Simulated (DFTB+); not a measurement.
Run report: CH6FNOSi, geometry relaxation (part 1 of 3)

CH6FNOSi, SMILES NC(F)[SiH2]O, computed with GFN1-xTB, R-SCC, dispersion built in (DFTB+ 25.1).

The geometry comes from this level: GFN2-xTB.

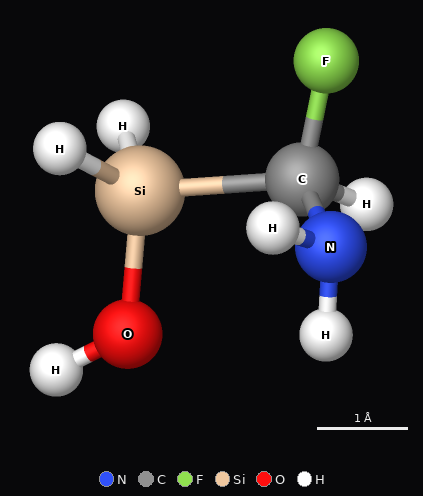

Fig. 1: The input geometry (ball-and-stick view, seen at a tilt).

**Input (dftb_in.hsd)**
```
Geometry = GenFormat {
  <<< "geo.gen"
}
Driver = GeometryOptimisation {
  Optimiser = LBFGS {}
  MaxSteps = 100
  Convergence {
    GradElem = 0.001
  }
  AppendGeometries = Yes
}
Hamiltonian = xTB {
  Method = "GFN1-xTB"
}
Analysis {
  PrintForces = Yes
}
Options {
  WriteResultsTag = Yes
}
InputVersion = 25.1
```

**File geo.gen**
```
11 C
N C F Si O H
   1  1     -0.685440     -0.936150      1.325860
   2  2      0.507570     -0.697410      0.546380
   3  3      1.546870     -0.485540      1.443690
   4  4      0.442360      0.801380     -0.663320
   5  5     -0.858190      0.406660     -1.558620
   6  6     -1.434680     -1.227800      0.712470
   7  6     -0.970590     -0.091070      1.809530
   8  6      0.758880     -1.636340      0.036020
   9  6      0.194120      2.027060      0.094790
  10  6      1.657250      0.889290     -1.464240
  11  6     -1.158150      0.949940     -2.282550
```

Run on 1 thread of Intel Xeon (Granite Rapids), 32 GiB of memory available, shared host.

Command:
```bash
dftb+ > output.log
```

**Output**
```
|  DFTB+ development version (commit: a23bfb2)

Reading input file 'dftb_in.hsd'
Parser version: 14

--------------------------------------------------------------------------------

Processed input in HSD format written to 'dftb_pin.hsd'

Starting initialization...
--------------------------------------------------------------------------------
OpenMP threads:              1
Chosen random seed:          319676307
Current stacksize:           unlimited
Mode:                        Geometry optimisation relaxation
Self consistent charges:     Yes
SCC-tolerance:                 0.100000E-04
Max. scc iterations:                    100
Shell resolved Hubbard:      Yes
Spin polarisation:           No
Nr. of up electrons:            16.000000
Nr. of down electrons:          16.000000
Periodic boundaries:         No
Electronic solver:           Relatively robust
Mixer:                       Broyden mixer
Mixing parameter:                  0.200000
Nr. of chrg. vec. in memory:            100
Max. SCC-cycles:                        100
Max. nr. of geometry steps:             100
tblite library version:      0.3.0
-> parametrization:          GFN1-xTB
-> repulsion:                Yes
-> dispersion:               Yes
-> halogen bonding:          Yes
-> electrostatics:           Yes
   -> isotropic:             Yes
   -> anisotropic:           No
   -> third-order:           Yes
Electronic temperature:              0.950045E-03 H      0.258520E-01 eV
Initial charges:             Set automatically (system chrg:   0.000E+00)
Included shells:             N:  s, p
                             C:  s, p
                             F:  s, p
                            Si:  s, p, d
                             O:  s, p
                             H:  s, s2
Extra options:
                             Mulliken analysis
                             Force calculation
Force type                   original

--------------------------------------------------------------------------------

***  Geometry step: 0

 iSCC Total electronic   Diff electronic      SCC error
    1   -0.20311584E+02    0.00000000E+00    0.13258518E+01
    2   -0.20404184E+02   -0.20311584E+02    0.94619857E+00
    3   -0.20417760E+02   -0.92599416E-01    0.46338101E+00
    4   -0.20448483E+02   -0.13576050E-01    0.21941571E+00
    5   -0.20452404E+02   -0.30723606E-01    0.96620161E-01
    6   -0.20456982E+02   -0.39206384E-02    0.32643757E-01
    7   -0.20457461E+02   -0.45782255E-02    0.10983030E-01
    8   -0.20457522E+02   -0.47856057E-03    0.23538503E-02
    9   -0.20457523E+02   -0.61767711E-04    0.15867423E-02
   10   -0.20457524E+02   -0.67932273E-06    0.11375360E-02
   11   -0.20457524E+02   -0.48330052E-06    0.38446262E-04
   12   -0.20457524E+02   -0.45798195E-06    0.70464406E-04
   13   -0.20457524E+02    0.93740127E-09    0.48969664E-04
   14   -0.20457524E+02   -0.82151175E-09    0.50286931E-05

Total Energy:                      -20.3282569470 H         -553.1600 eV
Extrapolated to 0K:                -20.3282569470 H         -553.1600 eV
Total Mermin free energy:          -20.3282569470 H         -553.1600 eV
Force related energy:              -20.3282569470 H         -553.1600 eV

total energy  -2.0328257E+01 H       energy change -2.0328257E+01 H
gradient norm  3.0194569E-02 H/a0    max. gradient  1.3511667E-02 H/a0
step length    0.0000000E+00 a0      max. step      0.0000000E+00 a0

--------------------------------------------------------------------------------

***  Geometry step: 1

 iSCC Total electronic   Diff electronic      SCC error
    1   -0.20458707E+02    0.00000000E+00    0.41758149E-02
    2   -0.20458707E+02   -0.11824547E-02    0.30622874E-02
    3   -0.20458707E+02   -0.50693193E-06    0.15915185E-02
    4   -0.20458707E+02   -0.10708749E-06    0.18721440E-03
    5   -0.20458707E+02   -0.83609912E-07    0.60709893E-04
    6   -0.20458707E+02   -0.60526730E-08    0.84360301E-05

Total Energy:                      -20.3290336592 H         -553.1812 eV
Extrapolated to 0K:                -20.3290336592 H         -553.1812 eV
Total Mermin free energy:          -20.3290336592 H         -553.1812 eV
Force related energy:              -20.3290336592 H         -553.1812 eV

total energy  -2.0329034E+01 H       energy change -7.7671219E-04 H
gradient norm  2.2994681E-02 H/a0    max. gradient  1.1521275E-02 H/a0
step length    3.0194569E-02 a0      max. step      1.3511667E-02 a0

--------------------------------------------------------------------------------

***  Geometry step: 2

 iSCC Total electronic   Diff electronic      SCC error
    1   -0.20460818E+02    0.00000000E+00    0.11251728E-01
    2   -0.20460821E+02   -0.21102889E-02    0.80105885E-02
    3   -0.20460821E+02   -0.34413570E-05    0.28558996E-02
    4   -0.20460822E+02   -0.52133155E-06    0.75937739E-03
    5   -0.20460822E+02   -0.77797749E-06    0.17715452E-03
    6   -0.20460822E+02   -0.43420762E-07    0.33555691E-04
    7   -0.20460822E+02   -0.42767425E-08    0.14083424E-04
    8   -0.20460822E+02   -0.33449155E-09    0.20646336E-05

Total Energy:                      -20.3305899887 H         -553.2235 eV
Extrapolated to 0K:                -20.3305899887 H         -553.2235 eV
Total Mermin free energy:          -20.3305899887 H         -553.2235 eV
Force related energy:              -20.3305899887 H         -553.2235 eV

total energy  -2.0330590E+01 H       energy change -1.5563295E-03 H
gradient norm  2.4389308E-02 H/a0    max. gradient  1.2254536E-02 H/a0
step length    1.0514684E-01 a0      max. step      5.1931134E-02 a0

--------------------------------------------------------------------------------

***  Geometry step: 3

 iSCC Total electronic   Diff electronic      SCC error
    1   -0.20462509E+02    0.00000000E+00    0.57077830E-02
    2   -0.20462510E+02   -0.16871453E-02    0.40534864E-02
    3   -0.20462510E+02   -0.76053964E-06    0.11081030E-02
    4   -0.20462511E+02   -0.13021261E-06    0.32413731E-03
    5   -0.20462511E+02   -0.15626075E-06    0.72532778E-04
    6   -0.20462511E+02   -0.16080556E-07    0.12176291E-04
    7   -0.20462511E+02   -0.74281914E-09    0.66638623E-05

Total Energy:                      -20.3314960678 H         -553.2482 eV
Extrapolated to 0K:                -20.3314960678 H         -553.2482 eV
Total Mermin free energy:          -20.3314960678 H         -553.2482 eV
Force related energy:              -20.3314960678 H         -553.2482 eV

total energy  -2.0331496E+01 H       energy change -9.0607909E-04 H
gradient norm  2.7371951E-02 H/a0    max. gradient  1.4756705E-02 H/a0
step length    8.1519892E-02 a0      max. step      4.4780949E-02 a0

--------------------------------------------------------------------------------

***  Geometry step: 4

 iSCC Total electronic   Diff electronic      SCC error
    1   -0.20464963E+02    0.00000000E+00    0.95527483E-02
    2   -0.20464966E+02   -0.24527923E-02    0.67317510E-02
    3   -0.20464967E+02   -0.26744836E-05    0.19777142E-02
    4   -0.20464967E+02   -0.66377987E-06    0.53435289E-03
    5   -0.20464967E+02   -0.34203860E-06    0.12263237E-03
    6   -0.20464967E+02   -0.58934084E-07    0.68493411E-04
    7   -0.20464967E+02   -0.13956658E-08    0.33222264E-04
    8   -0.20464967E+02   -0.94551922E-10    0.41525010E-05

Total Energy:                      -20.3330626201 H         -553.2908 eV
Extrapolated to 0K:                -20.3330626201 H         -553.2908 eV
Total Mermin free energy:          -20.3330626201 H         -553.2908 eV
Force related energy:              -20.3330626201 H         -553.2908 eV

total energy  -2.0333063E+01 H       energy change -1.5665523E-03 H
gradient norm  2.6600159E-02 H/a0    max. gradient  1.0501786E-02 H/a0
step length    1.8269424E-01 a0      max. step      1.0316011E-01 a0

--------------------------------------------------------------------------------

***  Geometry step: 5

 iSCC Total electronic   Diff electronic      SCC error
    1   -0.20466789E+02    0.00000000E+00    0.44859546E-02
    2   -0.20466790E+02   -0.18221072E-02    0.33481225E-02
    3   -0.20466790E+02   -0.73631206E-06    0.74862374E-03
    4   -0.20466790E+02   -0.29867585E-06    0.18933296E-03
    5   -0.20466790E+02   -0.15199754E-06    0.11076744E-03
    6   -0.20466790E+02   -0.52761635E-08    0.50149995E-04
    7   -0.20466790E+02   -0.36527581E-09    0.11093111E-04
    8   -0.20466790E+02   -0.96235908E-10    0.37427113E-05

Total Energy:                      -20.3339063027 H         -553.3137 eV
Extrapolated to 0K:                -20.3339063027 H         -553.3137 eV
Total Mermin free energy:          -20.3339063027 H         -553.3137 eV
Force related energy:              -20.3339063027 H         -553.3137 eV

total energy  -2.0333906E+01 H       energy change -8.4368265E-04 H
gradient norm  1.9864344E-02 H/a0    max. gradient  9.6027654E-03 H/a0
step length    1.0670884E-01 a0      max. step      6.3174692E-02 a0

--------------------------------------------------------------------------------

***  Geometry step: 6

 iSCC Total electronic   Diff electronic      SCC error
    1   -0.20468673E+02    0.00000000E+00    0.49170764E-02
    2   -0.20468674E+02   -0.18822530E-02    0.37957923E-02
    3   -0.20468674E+02   -0.94568806E-06    0.11992382E-02
    4   -0.20468674E+02   -0.25543332E-06    0.30707421E-03
    5   -0.20468674E+02   -0.18591746E-06    0.12157430E-03
    6   -0.20468674E+02   -0.10117454E-07    0.43008540E-04
    7   -0.20468674E+02   -0.14385293E-08    0.23550993E-04
    8   -0.20468674E+02   -0.11746693E-09    0.30884126E-05

Total Energy:                      -20.3345506247 H         -553.3313 eV
Extrapolated to 0K:                -20.3345506247 H         -553.3313 eV
Total Mermin free energy:          -20.3345506247 H         -553.3313 eV
Force related energy:              -20.3345506247 H         -553.3313 eV

total energy  -2.0334551E+01 H       energy change -6.4432203E-04 H
gradient norm  1.6971793E-02 H/a0    max. gradient  8.3996796E-03 H/a0
step length    8.6177177E-02 a0      max. step      4.9687981E-02 a0

--------------------------------------------------------------------------------

***  Geometry step: 7

 iSCC Total electronic   Diff electronic      SCC error
    1   -0.20469122E+02    0.00000000E+00    0.65442563E-02
    2   -0.20469128E+02   -0.44841302E-03    0.52642433E-02
    3   -0.20469129E+02   -0.53505874E-05    0.23190874E-02
    4   -0.20469129E+02   -0.15645571E-05    0.32226520E-03
    5   -0.20469130E+02   -0.15370596E-06    0.14212773E-03
    6   -0.20469130E+02   -0.19851729E-07    0.54194375E-04
    7   -0.20469130E+02   -0.12266597E-08    0.32975193E-04
    8   -0.20469130E+02   -0.51940674E-10    0.36360983E-05

Total Energy:                      -20.3350955630 H         -553.3461 eV
Extrapolated to 0K:                -20.3350955630 H         -553.3461 eV
Total Mermin free energy:          -20.3350955630 H         -553.3461 eV
Force related energy:              -20.3350955630 H         -553.3461 eV

total energy  -2.0335096E+01 H       energy change -5.4493828E-04 H
gradient norm  1.8839842E-02 H/a0    max. gradient  8.6195155E-03 H/a0
step length    9.7428532E-02 a0      max. step      5.4530619E-02 a0

--------------------------------------------------------------------------------

***  Geometry step: 8

 iSCC Total electronic   Diff electronic      SCC error
    1   -0.20468856E+02    0.00000000E+00    0.11739145E-01
    2   -0.20468865E+02    0.27302131E-03    0.87321108E-02
    3   -0.20468868E+02   -0.88890135E-05    0.31923938E-02
    4   -0.20468868E+02   -0.26549107E-05    0.30807878E-03
    5   -0.20468868E+02   -0.31158032E-06    0.12427101E-03
    6   -0.20468868E+02   -0.17343087E-07    0.69338364E-04
    7   -0.20468868E+02   -0.10669510E-09    0.12638079E-04
    8   -0.20468868E+02   -0.44745718E-09    0.52684835E-05

Total Energy:                      -20.3357824473 H         -553.3648 eV
Extrapolated to 0K:                -20.3357824473 H         -553.3648 eV
Total Mermin free energy:          -20.3357824473 H         -553.3648 eV
Force related energy:              -20.3357824473 H         -553.3648 eV

total energy  -2.0335782E+01 H       energy change -6.8688428E-04 H
gradient norm  1.8352888E-02 H/a0    max. gradient  1.0273000E-02 H/a0
step length    1.2878929E-01 a0      max. step      6.5444527E-02 a0

--------------------------------------------------------------------------------

***  Geometry step: 9

 iSCC Total electronic   Diff electronic      SCC error
    1   -0.20465707E+02    0.00000000E+00    0.10306594E-01
    2   -0.20465716E+02    0.31615001E-02    0.74408918E-02
    3   -0.20465718E+02   -0.91368037E-05    0.32731196E-02
    4   -0.20465719E+02   -0.23976443E-05    0.47656461E-03
    5   -0.20465719E+02   -0.26700085E-06    0.18138241E-03
    6   -0.20465719E+02   -0.20712438E-07    0.81635583E-04
    7   -0.20465719E+02   -0.75430506E-09    0.20165004E-04
    8   -0.20465719E+02   -0.29901770E-09    0.44972593E-05

Total Energy:                      -20.3361777315 H         -553.3756 eV
Extrapolated to 0K:                -20.3361777315 H         -553.3756 eV
Total Mermin free energy:          -20.3361777315 H         -553.3756 eV
Force related energy:              -20.3361777315 H         -553.3756 eV

total energy  -2.0336178E+01 H       energy change -3.9528422E-04 H
gradient norm  1.6175105E-02 H/a0    max. gradient  7.0421202E-03 H/a0
step length    1.1866272E-01 a0      max. step      6.1383687E-02 a0

--------------------------------------------------------------------------------

***  Geometry step: 10

 iSCC Total electronic   Diff electronic      SCC error
    1   -0.20466076E+02    0.00000000E+00    0.70013930E-02
    2   -0.20466081E+02   -0.35684263E-03    0.46261546E-02
    3   -0.20466082E+02   -0.53883827E-05    0.28353419E-02
    4   -0.20466082E+02   -0.96097759E-06    0.32299679E-03
    5   -0.20466082E+02   -0.15755278E-06    0.13141311E-03
    6   -0.20466082E+02   -0.28766859E-07    0.61040910E-04
    7   -0.20466082E+02   -0.22788420E-08    0.23923029E-04
    8   -0.20466082E+02   -0.13212897E-09    0.19246294E-05

Total Energy:                      -20.3363274786 H         -553.3796 eV
Extrapolated to 0K:                -20.3363274786 H         -553.3796 eV
Total Mermin free energy:          -20.3363274786 H         -553.3796 eV
Force related energy:              -20.3363274786 H         -553.3796 eV

total energy  -2.0336327E+01 H       energy change -1.4974709E-04 H
gradient norm  1.7655486E-02 H/a0    max. gradient  8.3686406E-03 H/a0
step length    5.9023928E-02 a0      max. step      2.8650201E-02 a0

--------------------------------------------------------------------------------

***  Geometry step: 11

 iSCC Total electronic   Diff electronic      SCC error
    1   -0.20465073E+02    0.00000000E+00    0.22185163E-02
    2   -0.20465073E+02    0.10093503E-02    0.16336305E-02
    3   -0.20465073E+02   -0.12086315E-06    0.40967884E-03
    4   -0.20465073E+02   -0.82978232E-07    0.15693761E-03
    5   -0.20465073E+02   -0.58895111E-08    0.30886310E-04
    6   -0.20465073E+02   -0.21405135E-08    0.85723750E-05
```

The DFTB+ run behind this (11 atoms in its input) took 0.28 s of wall time on one thread of Intel Xeon 6975P-C (Granite Rapids). The machine was shared, so the time is rough.
